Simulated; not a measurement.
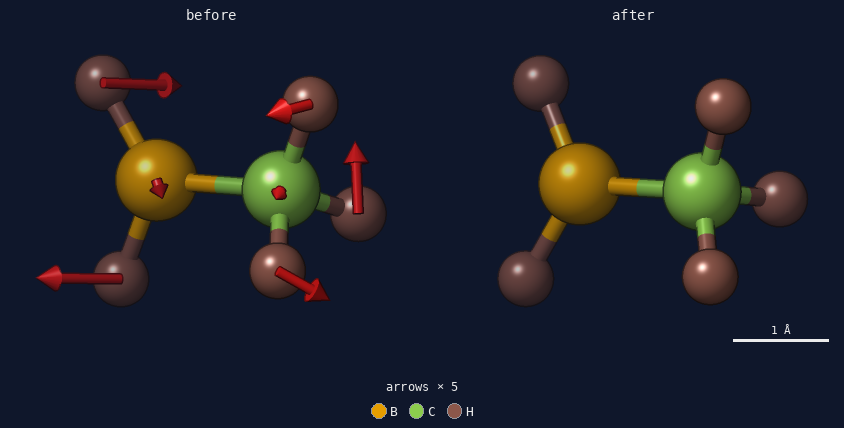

The structure of CH5B before (left) and after (right) a relaxation, at one scale. The red arrows give the displacements, 5 times their true length.

The picture is a ball-and-stick view, seen at a tilt.

The run prepares an end point of a later path (reaction) calculation, from a guessed geometry.

Method: RKS r2SCAN-D4/6-31G* in the program. (no spin polarisation; force threshold 0.03 eV/Å; at most 50 steps)

> Describe what moved and what it gained.

The energy falls by 0.65 kcal/mol in 7 accepted moves (10 points after the start). The largest force component goes from 0.75 to 0.018 eV/Å. The line search rejected the trial steps at points 3, 6, 8 of the run. The forces were under the threshold at step 5, but the run went on from there. The atom that moves furthest after the best rigid fit is an H atom (0.21 Å). By element the largest moves are H 0.21 Å, B 0.04 Å, C 0.03 Å. Some distances before and after: B–C 1.574 → 1.556 Å, B–H 1.188 → 1.202 Å. Among the angles between lasting bonds that change: C–B–H 114.1° → 120.9°, B–C–H 111.4° → 115.2°, C–B–H 124.5° → 120.9°. Cost: 13 s on 1 thread of Arm Neoverse V2, on a shared host, peak memory 0.11 GiB.
